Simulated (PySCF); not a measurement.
# Ge⁺: atomic calculation

System: Ge⁺, configuration 1s2 2s2 2p6 3s2 3p6 3d10 4s2 4p1, multiplicity 2.
Method: unrestricted HSE06, aug-cc-pVQZ-PP with ECP10, scalar-relativistic core potential (PySCF).

### The input
```python
from pyscf import gto, scf, dft, mp, cc
mol = gto.M(atom="Ge 0 0 0", charge=1, spin=1, symmetry="D2h",
            basis="aug-cc-pVQZ-PP",
            ecp="aug-cc-pVQZ-PP")
mf = dft.UKS(mol, xc="HSE06")
mf.irrep_nelec = {'Ag': (4, 4), 'B1g': (1, 1), 'B2g': (1, 1), 'B3g': (1, 1), 'B1u': (1, 1), 'B2u': (2, 1), 'B3u': (1, 1)}
mf.kernel()
```

The script is an equivalent of what the driver set up; the driver started from orbitals of its own, so the log can be shorter than this script's would be, and it computed the properties (radii, ⟨L²⟩, response) afterwards. It held the occupations shell by shell, which the script's counts by irreducible representation don't always enforce.

### The program's output (extracts)
```
damping factor = 0
level_shift factor = 0
DIIS = <class 'pyscf.scf.diis.CDIIS'>
diis_start_cycle = 1
diis_space = 10
diis_damp = 0
SCF conv_tol = 1e-09
SCF conv_tol_grad = None
number electrons alpha = 11  beta = 10
XC functionals = HSE06
    J. Heyd, G. E. Scuseria, and M. Ernzerhof.,  J. Chem. Phys. 118, 8207 (2003)
    J. Heyd, G. E. Scuseria, and M. Ernzerhof.,  J. Chem. Phys. 124, 219906 (2006)
    A. V. Krukau, O. A. Vydrov, A. F. Izmaylov, and G. E. Scuseria.,  J. Chem. Phys. 125, 224106 (2006)
cycle= 1 E= -294.196388537191  delta_E= -0.00611  |g|= 0.0965  |ddm|= 1.04
cycle= 2 E= -294.196385376052  delta_E= 3.16e-06  |g|= 0.0944  |ddm|= 0.572
cycle= 3 E= -294.197756859386  delta_E= -0.00137  |g|= 0.00179  |ddm|= 0.293
cycle= 4 E= -294.197757726799  delta_E= -8.67e-07  |g|= 0.000215  |ddm|= 0.00649
cycle= 5 E= -294.197757742551  delta_E= -1.58e-08  |g|= 5.37e-06  |ddm|= 0.00116
cycle= 6 E= -294.197757742567  delta_E= -1.55e-11  |g|= 2.38e-07  |ddm|= 2.65e-05
converged SCF energy = -294.197757742567  <S^2> = 0.7528495  2S+1 = 2.0028475
```

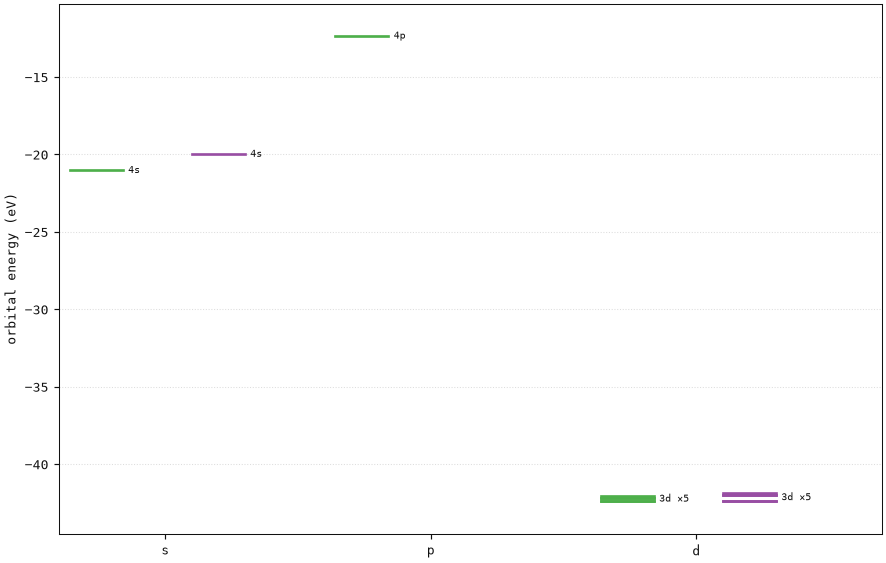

Fig. 1: Orbital energies of the mean field, from the top down to −42.4 eV, by angular momentum, α spin at the left of each column and β at the right; ×n counts the orbitals under one label. The highest filled orbital is 4p α at −12.4 eV, the lowest empty one p α at −10.8 eV.

### Key numbers

```
                                                quantity                      value
                                                 outcome                  converged
total energy (valence electrons, under a core potential)        −294.197758 hartree
                                                    ⟨S²⟩                      0.753
                                                    ⟨L²⟩                       2.01
                                          SCF iterations                          6
                                                hardware  1 CPU thread, shared host
                                                CPU time    9.2 s (integrals apart)
```
